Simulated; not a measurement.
# Band structure of 1T-MgCl₂ monolayer in an electric field

1T-MgCl₂ monolayer, a = 3.624 Å in the plane. Computed with PBE (a plane-wave cutoff of 420 eV and 18 × 18 × 1 k-points). The field stands at right angles to the layer. Each panel has its zero at its own valence-band top.

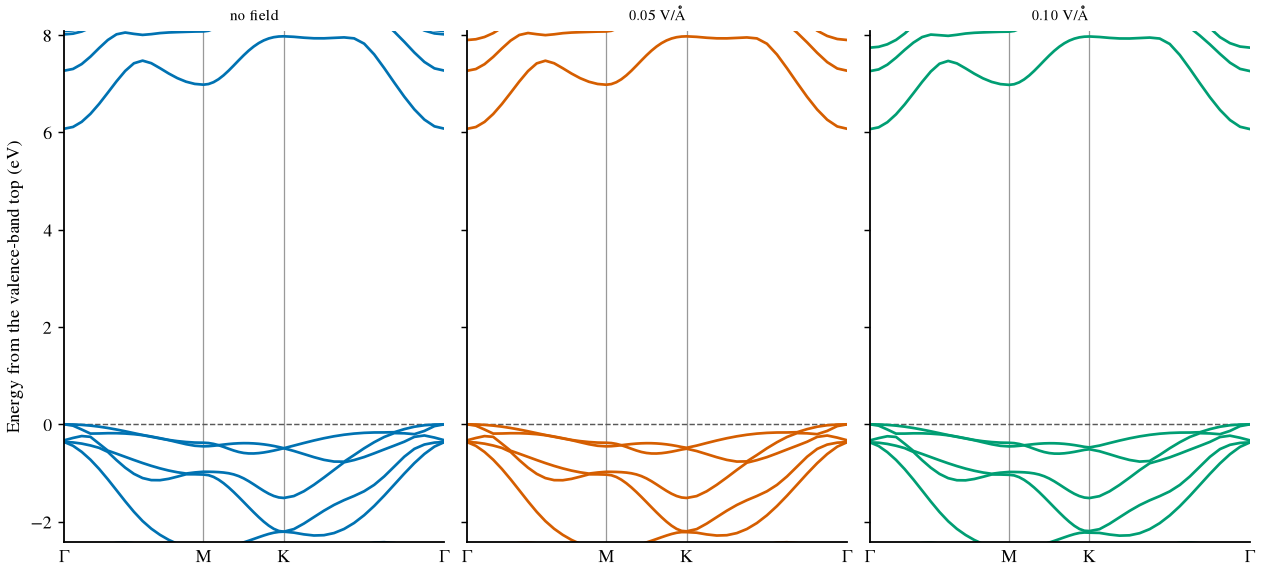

| field | gap on the path (eV) | smallest vertical gap (eV) | valence top | conduction bottom |
| --- | --- | --- | --- | --- |
| no field | 6.07 | 6.07 | Γ | Γ |
| 0.05 V/Å | 6.07 | 6.07 | Γ | Γ |
| 0.10 V/Å | 6.07 | 6.07 | Γ | Γ |

The gap on this path changes by less than 0.01 eV. PBE as a rule gives too small a gap, so the measured one is probably larger.

Measured cost of the runs behind these results (PBE-D3(BJ), MgCl2, 3 atoms, k-mesh 18×18×1, cutoff 420 eV), all on 2 threads of Arm Neoverse N1, shared host:

| run | runs | wall time |
| --- | --- | --- |
| SCF, bands and DOS | 1 | 49 s |
| SCF and bands | 2 | 32 to 36 s each |
